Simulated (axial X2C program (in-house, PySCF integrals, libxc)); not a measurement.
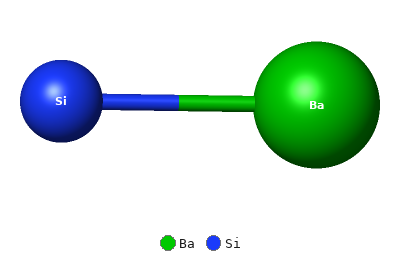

The molecule at the reference distance of 3.156 Å.

# Relativistic diatomic calculation for BaSi⁻

BaSi⁻, single determinant with M_S = 3/2 and |Λ| = 0. Computed at this level: HF, spin-free X2C-1e, Ba dyall-acv3z, Si dyall-av3z (cores contracted) (axial X2C program (in-house, PySCF integrals, libxc)).

Input file:
```
{"zs": [56, 14], "q": -1, "bas": ["dyall-acv3z", "dyall-av3z"], "levels": ["PBE0", "HF", "r2SCAN"], "cc": true, "r0": 3.12, "thr": -2.0, "nmax": 90, "npts": 10, "nst": 2, "ntry": 6}
```

The line is the task of a batch: nuclear charges, charge, bases, the levels to run, a first guess of the distance and further settings. This report covers HF without spin-orbit coupling. The log is that of the reference distance 3.156 Å.

The run was one of a batch that the task file lists, launched with:
```bash
python <driver script> task.json out
```

Log:
```
spin-free X2C-1e  HF
basis functions 223  fitting functions 1161  grid points 5086
iter        total energy     max residual
   1      -8421.176247749     4.14e-01
   2      -8421.203212822     8.88e-03
   3      -8421.205993403     3.32e-02
   4      -8421.207009190     1.54e-02
   5      -8421.207307510     1.16e-03
   6      -8421.207531016     9.40e-03
   7      -8421.207700947     8.22e-03
   8      -8421.207891922     2.46e-03
   9      -8421.208003915     2.06e-03
  10      -8421.208071525     3.23e-03
  11      -8421.208089014     1.33e-03
  12      -8421.208096581     4.06e-04
  13      -8421.208098205     4.76e-04
  14      -8421.208098779     1.53e-04
  15      -8421.208098943     4.38e-05
  16      -8421.208098985     6.10e-05
  17      -8421.208098992     1.96e-05
  18      -8421.208098993     2.45e-06
converged
one-electron -11774.59234648  Coulomb 3439.42881920  exact exchange -217.50050751  xc functional 0.00000000  nuclear repulsion 131.45593579
correlated 15  virtual 329  natural virtual 90  E(MP2) -0.286137396  MP2 remainder -0.023437998
iter   CCSD correlation   residual
   1     -0.285015906   1.73e-01
   2     -0.295309480   8.06e-02
   3     -0.296847297   4.25e-02
   4     -0.297277735   2.48e-02
   5     -0.297654623   1.15e-02
   6     -0.297825230   4.98e-03
   7     -0.297879534   1.85e-03
   8     -0.297875610   7.69e-04
   9     -0.297873856   3.80e-04
  10     -0.297875115   2.05e-04
  11     -0.297876069   9.85e-05
  12     -0.297876376   4.55e-05
  13     -0.297876069   2.53e-05
  14     -0.297876170   1.35e-05
  15     -0.297876281   7.15e-06
  16     -0.297876402   3.78e-06
  17     -0.297876450   1.91e-06
  18     -0.297876463   1.01e-06
(T) -0.01266074295946622  T1 0.0678  D1 0.2301  max T2 0.161
```

The points of the curve:

| R (Å) | E (hartree) | dipole (D; origin at the first atom, positive when the second is positive) | highest filled (eV) | lowest empty (eV) |
| --- | --- | --- | --- | --- |
| 2.967 | −8421.202346 | 0.06 | −0.79 | 1.57 |
| 3.061 | −8421.205946 | −0.56 | −0.82 | 1.57 |
| 3.156 | −8421.208099 | −1.19 | −0.84 | 1.58 |
| 3.267 | −8421.209224 | −1.92 | −0.87 | 1.57 |
| 3.377 | −8421.209249 | −2.68 | −0.90 | 1.57 |

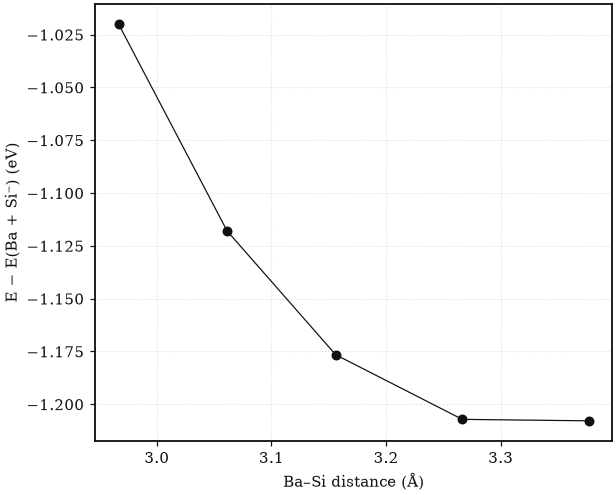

Energy at 5 bond lengths, for one set of occupations held fixed; the line joins the points. The lowest point is at 3.38 Å, the end of the range, so no minimum is bracketed. The lowest point lies 1.21 eV below Ba + Si⁻.

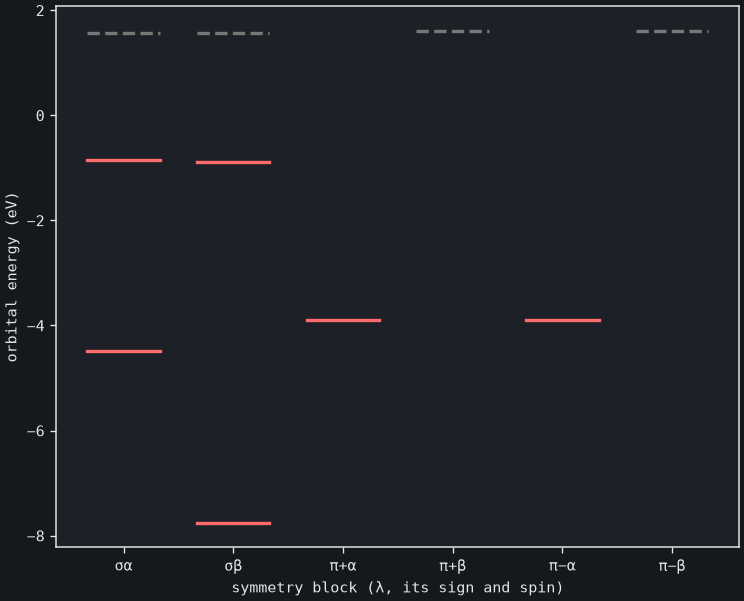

Orbital energies near the frontier at 3.16 Å, filled (solid) and empty (dashed); a label such as π−α means λ = −1 and α spin. The highest filled orbital (σα; 65 % Ba s, 18 % Ba d) lies at −0.84 eV, the lowest empty one (σα; 96 % Ba p, 3 % Ba s) at 1.58 eV.

Results in brief:

```tsv
quantity	value
outcome	converged
largest ⟨S²⟩ along the curve	4.18
hardware	1 thread of Arm Neoverse V2, 24 GiB of memory available, shared host
wall time	7 s
peak memory	1 GiB
```

Remarks:

Hartree–Fock lacks correlation, so it usually binds too weakly. ⟨S²⟩ reaches 4.18 where a pure state of this multiplicity has 3.75, so the determinant is spin-contaminated. To bear in mind: 5 of the 10 points asked for were kept.
